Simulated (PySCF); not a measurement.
NMR shielding calculation of C4H6ClNSi

- system: C4H6ClNSi
- method: GIAO PBE0/pcSseg-1 NMR shielding, non-relativistic, gas phase (PySCF 2.14.0)

The geometry comes from this level: GFN2-xTB. Figures and captions count atoms from 1; the log counts them from 0 in places.

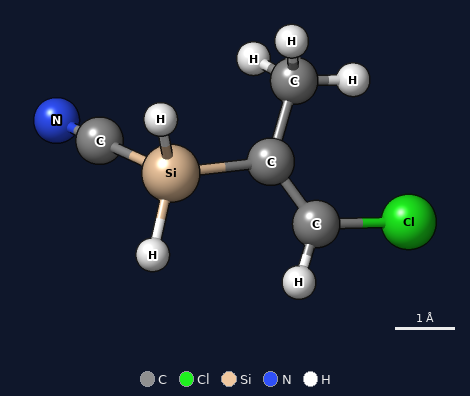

Fig. 1: The input geometry (ball-and-stick view, seen at a tilt). Bond lengths as drawn: C–C 1.33 to 1.50 Å, C–Cl 1.73 Å, C–H 1.08 to 1.09 Å, C–N 1.15 Å, C–Si 1.87 to 1.89 Å and H–Si 1.46 to 1.47 Å.

### Input
```
{"job": {"kind": "nmr", "xc": "PBE0", "basis": "pcSseg-1"}, "charge": 0, "multiplicity": 1}
C      0.962875     0.967048     0.717174
C      0.490381    -0.255650    -0.005231
C      1.284967    -1.019012    -0.744272
Cl     2.972896    -0.738712    -0.984126
Si    -1.339816    -0.691381     0.164459
C     -2.264945     0.764370    -0.560816
N     -2.819137     1.663579    -1.003848
H      0.435557     1.843468     0.341251
H      0.745965     0.883769     1.781510
H      2.031468     1.116476     0.586018
H      0.939353    -1.895490    -1.269429
H     -1.705574    -1.873121    -0.613481
H     -1.738380    -0.764856     1.573065
```

The first line tells a small driver script what to run in PySCF; the rest is the geometry in Å.

Launch command:
```bash
OMP_NUM_THREADS=1 python <driver script> task.json out
```

### The program's output
```
coarse grid: 12376 points
cycle   1  E = -959.7784329472  dE =  7.128e-01  |g| = 4.476e-01  |ddm| = 3.397e+00
cycle   2  E = -959.6747190647  dE =  1.037e-01  |g| = 8.135e-01  |ddm| = 9.305e-01
cycle   3  E = -959.8260666531  dE = -1.513e-01  |g| = 1.585e-01  |ddm| = 5.681e-01
cycle   4  E = -959.8310223407  dE = -4.956e-03  |g| = 5.137e-02  |ddm| = 1.278e-01
cycle   5  E = -959.8315064105  dE = -4.841e-04  |g| = 2.361e-02  |ddm| = 5.467e-02
cycle   6  E = -959.8316494219  dE = -1.430e-04  |g| = 3.238e-03  |ddm| = 2.298e-02
cycle   7  E = -959.8316517609  dE = -2.339e-06  |g| = 8.852e-04  |ddm| = 3.997e-03
final grid: 111728 points
cycle   8  E = -959.8714351716  dE = -2.527e-05  |g| = 6.872e-03  |ddm| = 2.125e-02
cycle   9  E = -959.8714299112  dE =  5.260e-06  |g| = 8.045e-03  |ddm| = 1.311e-02
cycle  10  E = -959.8714462417  dE = -1.633e-05  |g| = 1.570e-03  |ddm| = 7.987e-03
cycle  11  E = -959.8714466731  dE = -4.314e-07  |g| = 6.814e-04  |ddm| = 1.302e-03
cycle  12  E = -959.8714467683  dE = -9.514e-08  |g| = 1.397e-04  |ddm| = 4.776e-04
cycle  13  E = -959.8714467728  dE = -4.572e-09  |g| = 3.453e-05  |ddm| = 1.620e-04
cycle  14  E = -959.8714467731  dE = -2.601e-10  |g| = 1.371e-05  |ddm| = 4.045e-05
```

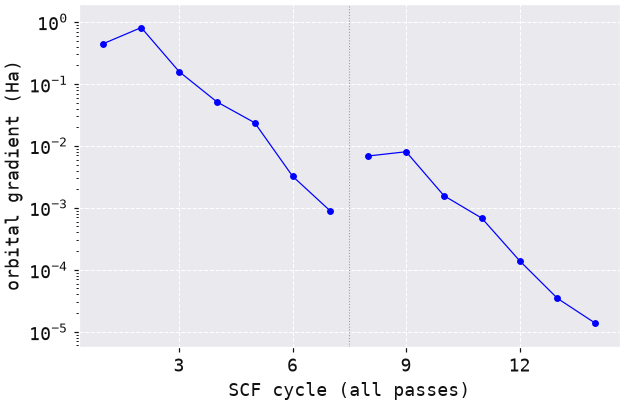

Fig. 2: Convergence of the self-consistent field: orbital gradient against the SCF cycle. The dotted line marks the change from a coarse to the final integration grid. The first 7 cycles use a coarse grid, the final grid takes over at cycle 8, and the field converges after 14 cycles in all.

```
converged SCF energy = -959.8714467731

GIAO shielding tensors (ppm)
atom      isotropic    diamagn.    paramagn.     s11        s22        s33       span
  0 C      168.350     246.639     -78.289    150.267    171.162    183.620     33.354
  1 C       50.089     263.117    -213.028    -54.728     38.900    166.094    220.823
  2 C       44.299     251.378    -207.079    -56.575     78.197    111.275    167.849
  3 Cl     711.159    1146.529    -435.370    426.085    804.304    903.088    477.004
  4 Si     418.046     880.256    -462.210    374.615    419.058    460.465     85.850
  5 C       64.348     262.829    -198.481    -49.735    -45.328    288.107    337.842
  6 N      -98.732     337.458    -436.190   -303.428   -289.795    297.028    600.457
  7 H       29.584      30.356      -0.772     24.925     28.270     35.557     10.632
  8 H       30.014      29.382       0.632     25.716     27.848     36.478     10.762
  9 H       28.674      29.748      -1.074     22.880     30.215     32.927     10.047
 10 H       25.287      30.538      -5.251     19.761     27.019     29.082      9.321
 11 H       27.188      28.351      -1.163     23.864     25.862     31.838      7.974
 12 H       27.056      28.088      -1.031     24.246     25.081     31.842      7.597
```

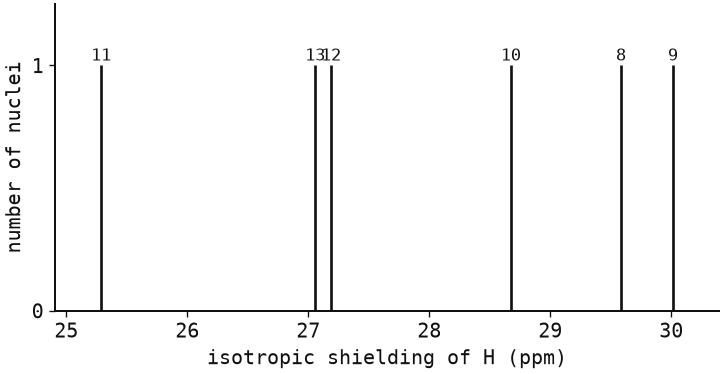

Fig. 3: Isotropic shieldings of the hydrogen nuclei in this fixed geometry, labelled by atom number; shielding grows to the right, so chemical shift grows to the left. The least shielded is H11 (25.3 ppm), the most shielded H9 (30.0 ppm).

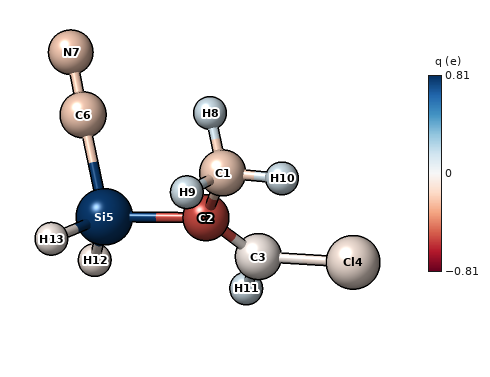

Fig. 4: Mulliken charges, as the colour of each atom (ball-and-stick view, seen at a tilt; atoms are numbered from 1 in the order of the input; Mulliken charges depend strongly on the basis). By element: C −0.53 to −0.05, Cl −0.09, Si +0.77, N −0.20 and H −0.07 to +0.15 e.

### Key numbers

| quantity | value |
| --- | --- |
| outcome | converged |
| total energy | −959.871447 hartree |
| HOMO | −7.84 eV |
| LUMO | −1.02 eV |
| dipole moment | 3.29 D |
| isotropic shielding, C | 44.3 to 168.3 ppm |
| isotropic shielding, Cl | 711.2 ppm |
| isotropic shielding, Si | 418.0 ppm |
| isotropic shielding, N | −98.7 ppm |
| isotropic shielding, H | 25.3 to 30.0 ppm |
| hardware | 1 CPU thread, shared host |
| wall time | 18 s |
| peak memory | 0.73 GiB |

Hardware used: one thread of Arm Neoverse V1. The machine was shared with other jobs.
